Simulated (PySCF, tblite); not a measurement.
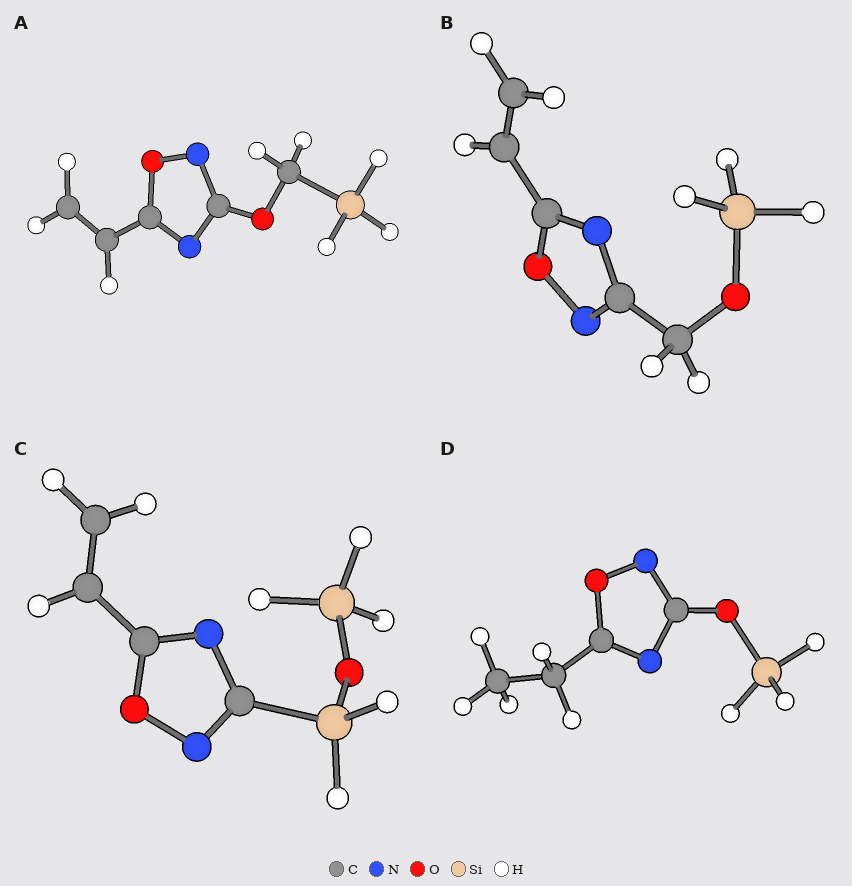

Figure made from data computed with PySCF and tblite.

```xyz
17
charge 0, multiplicity 1
C    -2.7509   -0.5759   -0.3740
C    -1.8272   -0.8864    0.8067
C    -0.6972    0.0705    0.8404
N     0.5286   -0.1358    0.4694
C     1.1213    1.0792    0.6800
O     2.3759    1.3044    0.4313
Si    3.4389    0.1908   -0.1695
N     0.2994    1.9767    1.1533
O    -0.8934    1.3212    1.2617
H    -3.1475    0.4327   -0.2893
H    -2.2081   -0.6601   -1.3121
H    -3.5803   -1.2776   -0.3863
H    -1.4176   -1.8919    0.7156
H    -2.3848   -0.8011    1.7409
H     4.6046    1.0600   -0.1982
H     3.5444   -0.9359    0.7528
H     2.9869   -0.2585   -1.4834
```

**Which panel shows the molecule in this file?**

D. The file holds C4H8N2O2Si, `CCc1nc(O[SiH3])no1`.

Wall-clock times: PySCF (17 atoms), 65 s, on one thread of Arm Neoverse N1. The times give a sense of scale. The hosts were shared with other jobs.
